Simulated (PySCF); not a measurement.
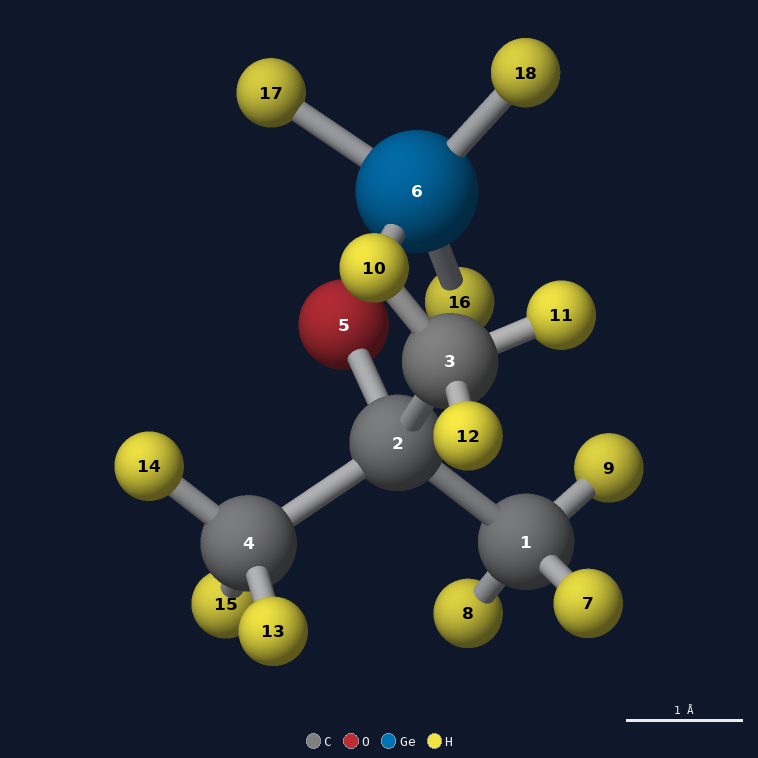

Geometry: a frame of a GFN2-xTB molecular-dynamics simulation, not a minimum.

Describe the coordination of atom 1.

Answer. C1 has 4 neighbours (C2 at 1.55, H7 at 1.09, H8 at 1.06, H9 at 1.07 Å); the arrangement is tetrahedral.

What is the geometry at O5?

Answer. O5 has 2 neighbours (C2 at 1.40, Ge6 at 1.71 Å); the arrangement is bent.

How are the neighbours of atom 4 arranged?

Answer. C4 has 4 neighbours (C2 at 1.57, H13 at 1.14, H14 at 1.12, H15 at 1.09 Å); the arrangement is tetrahedral.

Describe the coordination of atom 2.

Answer. C2 has 4 neighbours (C1 at 1.55, C3 at 1.53, C4 at 1.57, O5 at 1.40 Å); the arrangement is tetrahedral.

What is the dihedral angle C3–C2–O5–Ge6?

Answer. 82° in size, that is about perpendicular.

Cost: the PBE0/pcSseg-1 NMR shielding run behind this (18 atoms in its input) took 60 s of wall time on one thread (processor not recorded).
